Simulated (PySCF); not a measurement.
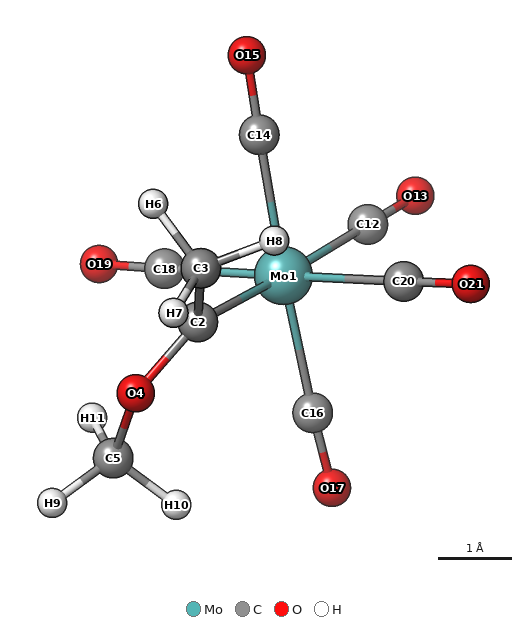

Figure 1. The structure (ball-and-stick view, seen at a tilt; atoms are numbered from 1 in the order of the input). Sticks mark near contacts. Bond lengths as drawn: C–C 1.50 Å, C–H 1.10 Å, C–Mo 2.04 to 2.17 Å and C–O 1.14 to 1.42 Å.

# Run report: C₈H₆MoO₆, excited-state calculation

System: C₈H₆MoO₆ (Mo(C(OMe)Me)(CO)5).
Method: TDDFT CAM-B3LYP/def2-SVPD, vertical, gas phase, core orbitals frozen in the response (PySCF 2.14.0).

The geometry comes from this level: PBE0-D3(BJ)/def2-SVP. It belongs to a series of runs on one base structure; here: one ligand: CO to C(OMe)Me.

Input
```
{"job": {"kind": "uv", "xc": "CAM-B3LYP", "basis": "def2-SVPD", "ip": false, "nstates": 10}, "charge": 0, "multiplicity": 1}
Mo     0.179811    -0.126514    -1.049384
C      0.150842    -0.180250     1.121469
C      1.173949    -0.943468     1.906390
O     -0.639035     0.400739     1.980601
C     -1.712771     1.235670     1.577993
H      2.085871    -0.322442     1.951014
H      0.843394    -1.140602     2.937438
H      1.456219    -1.876180     1.401952
H     -2.101846     1.693076     2.495348
H     -2.497789     0.636088     1.099059
H     -1.363149     2.011122     0.884697
C      0.321226    -0.166533    -3.080793
O      0.400188    -0.189529    -4.223864
C      2.221813    -0.125088    -0.951731
O      3.366564    -0.126296    -0.922616
C     -1.847877    -0.125153    -1.279125
O     -2.977501    -0.124365    -1.478077
C      0.188814     1.914909    -1.111437
O      0.195750     3.059364    -1.175976
C      0.178644    -2.172112    -1.016768
O      0.190113    -3.316454    -0.995749
```

The first line tells a small driver script what to run in PySCF; the rest is the geometry in Å.

Command:
```bash
OMP_NUM_THREADS=2 python <driver script> task.json out
```

What the program printed
```
coarse grid: 95528 points
cycle   1  E = -826.6172643979  dE = -5.760e+00  |g| = 1.562e+00  |ddm| = 1.255e+01
cycle   2  E = -825.7704861703  dE =  8.468e-01  |g| = 2.262e+00  |ddm| = 6.873e+00
cycle   3  E = -827.0973080860  dE = -1.327e+00  |g| = 6.218e-01  |ddm| = 5.636e+00
cycle   4  E = -827.1677854499  dE = -7.048e-02  |g| = 2.048e-01  |ddm| = 8.080e-01
cycle   5  E = -827.1751730627  dE = -7.388e-03  |g| = 3.908e-02  |ddm| = 3.555e-01
cycle   6  E = -827.1754833007  dE = -3.102e-04  |g| = 1.220e-02  |ddm| = 9.204e-02
cycle   7  E = -827.1755110031  dE = -2.770e-05  |g| = 4.193e-03  |ddm| = 3.389e-02
cycle   8  E = -827.1755152682  dE = -4.265e-06  |g| = 1.215e-03  |ddm| = 8.684e-03
final grid: 203552 points
cycle   9  E = -827.1754587068  dE = -1.622e-07  |g| = 1.666e-03  |ddm| = 1.892e-02
cycle  10  E = -827.1754578809  dE =  8.260e-07  |g| = 2.702e-03  |ddm| = 6.505e-03
cycle  11  E = -827.1754592959  dE = -1.415e-06  |g| = 2.587e-04  |ddm| = 3.699e-03
cycle  12  E = -827.1754593096  dE = -1.375e-08  |g| = 1.578e-04  |ddm| = 6.368e-04
cycle  13  E = -827.1754593155  dE = -5.861e-09  |g| = 4.746e-05  |ddm| = 2.643e-04
cycle  14  E = -827.1754593175  dE = -2.017e-09  |g| = 1.804e-05  |ddm| = 2.672e-04
cycle  15  E = -827.1754593177  dE = -1.671e-10  |g| = 8.738e-06  |ddm| = 6.319e-05
```

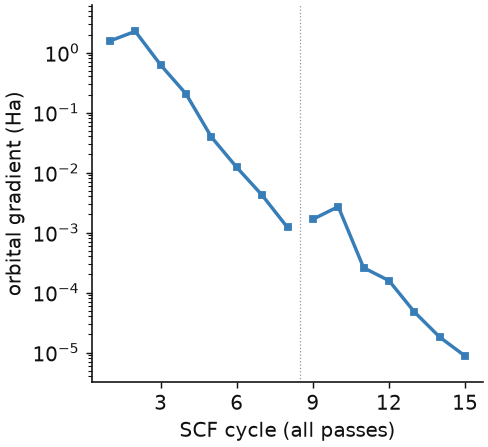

Figure 2. Convergence of the self-consistent field: orbital gradient against the SCF cycle. The dotted line marks the change from a coarse to the final integration grid. The first 8 cycles use a coarse grid, the final grid takes over at cycle 9, and the field converges after 15 cycles in all.

```
converged SCF energy = -827.1754593177

Static polarisability (au): isotropic 170.668, principal 159.283 174.089 178.633

Singlet excitations
state   eV       nm        f      main configurations
  1   3.0620    404.9   0.00005   H->L 0.97
  2   3.5550    348.8   0.00112   H-2->L 0.82, H-1->L+1 0.08
  3   3.6244    342.1   0.01842   H->L+2 0.37, H-1->L 0.29, H-2->L+1 0.19
  4   3.6412    340.5   0.01001   H->L+1 0.70, H-2->L+2 0.19
  5   3.8139    325.1   0.00071   H->L+3 0.63, H-1->L+2 0.32
  6   3.8251    324.1   0.00694   H-2->L+1 0.78, H->L+2 0.10, H-1->L 0.09
  7   3.9114    317.0   0.02441   H-1->L+1 0.56, H-2->L+3 0.16, H->L+2 0.09
  8   3.9255    315.8   0.08908   H-1->L 0.40, H->L+2 0.36, H-1->L+1 0.11
  9   4.1076    301.8   0.00179   H-1->L+2 0.62, H->L+3 0.31
 10   4.2407    292.4   0.00019   H->L+4 0.66, H-2->L+3 0.24

Triplet excitations (Tamm-Dancoff, eV): 2.9867 3.0008 3.2600 3.4057
```

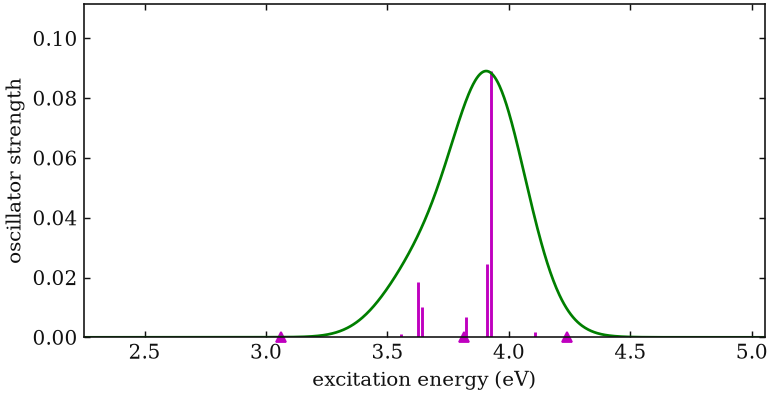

Figure 3. Computed excitations as sticks (degenerate states added up, dark ones marked on the axis), with a Gaussian envelope of 0.35 eV full width at half maximum, scaled to the tallest. Of the 10 states the lowest lies at 3.06 eV (f = 0.000); the strongest line is at 3.93 eV, or 316 nm (f = 0.089).

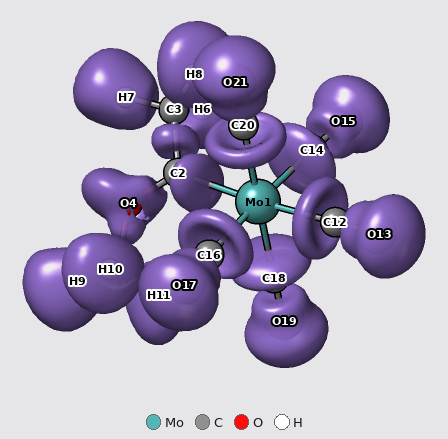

Figure 4. Isosurface of the electron localisation function at 0.75 (purple), seen at a tilt. Only the valence region is drawn (cores and ρ < 0.01 e/Å³ removed). Values along some short contacts: C–O (1.14 Å): the ELF peaks at about 0.95 between the atoms (a double or triple bond).

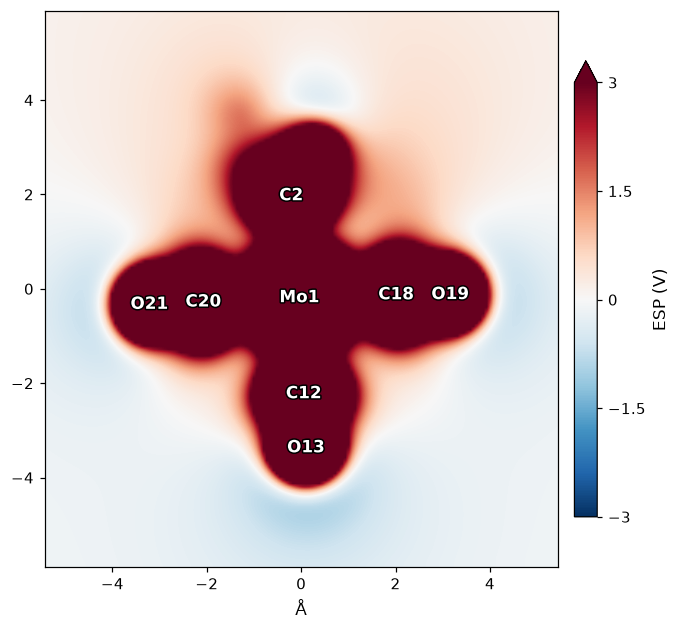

Figure 5. Molecular electrostatic potential on the plane of atoms C12, Mo1 and C18.

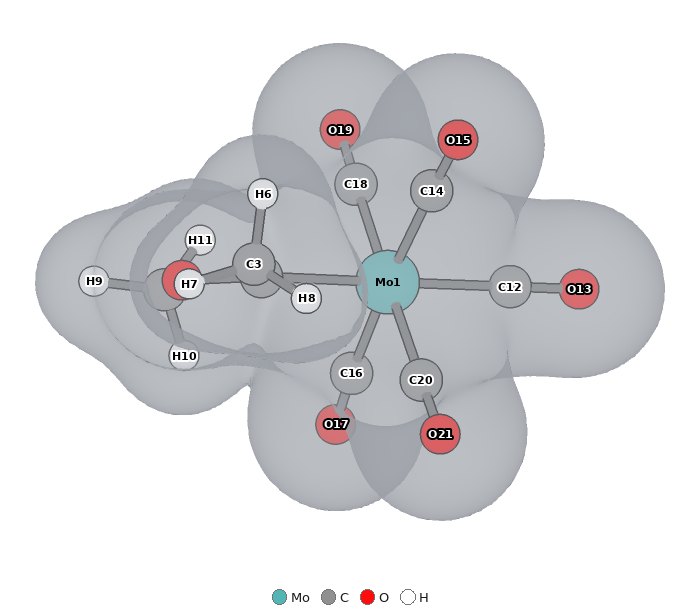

Figure 6. Isosurface of the total electron density at 0.05 e/Å³ (grey), seen from the side. At this value the surface is in one piece. On the grid the lowest density along these lines, outside the cores, is 3.3 e/Å³ (C–O, 1.14 Å), 1.8 e/Å³ (C–C, 1.50 Å), 0.74 e/Å³ (C–Mo, 2.04 Å) and 1.9 e/Å³ (C–H, 1.10 Å).

Key numbers

```json
{"quantity": "outcome", "value": "converged"}
{"quantity": "total energy", "value": "−827.175459 hartree"}
{"quantity": "HOMO", "value": "−7.48 eV"}
{"quantity": "LUMO", "value": "−1.01 eV"}
{"quantity": "dipole moment", "value": "4.26 D"}
{"quantity": "mean polarisability", "value": "170.67 a.u."}
{"quantity": "lowest singlet excitation", "value": "3.06 eV"}
{"quantity": "hardware", "value": "2 CPU threads, shared host"}
{"quantity": "wall time", "value": "2.5 min (CPU time 5.4 min)"}
{"quantity": "peak memory", "value": "3.6 GiB"}
```

Remarks

Spin–orbit coupling is left out, which matters for the heavy atoms.

Hardware used: 2 threads of Intel Xeon 6975P-C. The machine was shared with other jobs.
